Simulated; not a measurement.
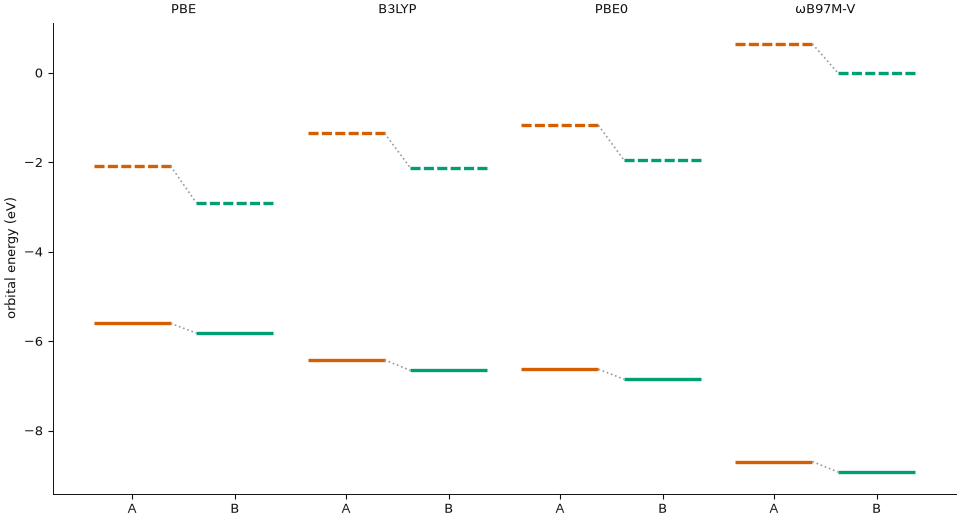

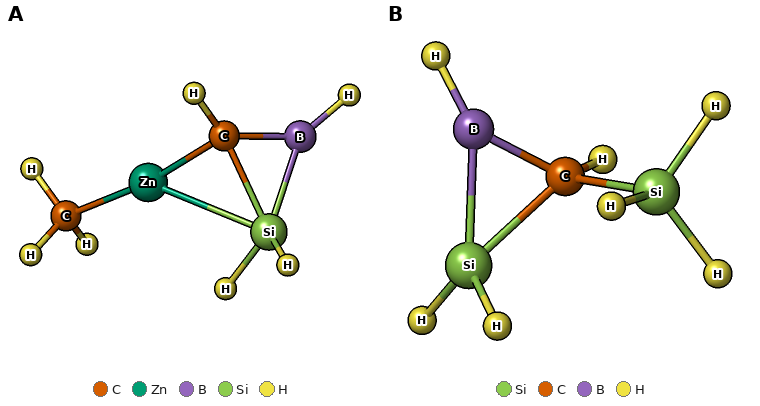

One change: A, C₂H₇BSiZn (SMILES [CH3][Zn][CH]1B[SiH2]1), becomes B, CH₇BSi₂ (SMILES [SiH3][C@@H]1B[SiH2]1). CH₃Zn (bound through Zn) on C is replaced by SiH₃. HOMO (solid) and LUMO (dashed) computed in def2-TZVPP at PBE0-D4/def2-TZVP geometries, both minima by their frequencies, gas phase. Empty levels above zero depend strongly on the basis.

What does the change do to HOMO and LUMO?

PBE: the HOMO falls by 0.22 eV, the LUMO falls by 0.82 eV, and the separation goes from 3.52 to 2.91 eV. B3LYP: the HOMO falls by 0.24 eV, the LUMO falls by 0.77 eV, and the separation goes from 5.06 to 4.53 eV. PBE0: the HOMO falls by 0.23 eV, the LUMO falls by 0.78 eV, and the separation goes from 5.45 to 4.89 eV. ωB97M-V: the HOMO falls by 0.24 eV, the LUMO falls by 0.65 eV, and the separation goes from 9.34 to 8.92 eV.

Do the functionals agree on the effect?

They agree on the direction for both levels; the HOMO shift lies between −0.24 and −0.22 eV and the LUMO shift between −0.82 and −0.65 eV, while the separations themselves differ by up to 6.0 eV between functionals.

Known limits of this run: one conformer of each flexible molecule.
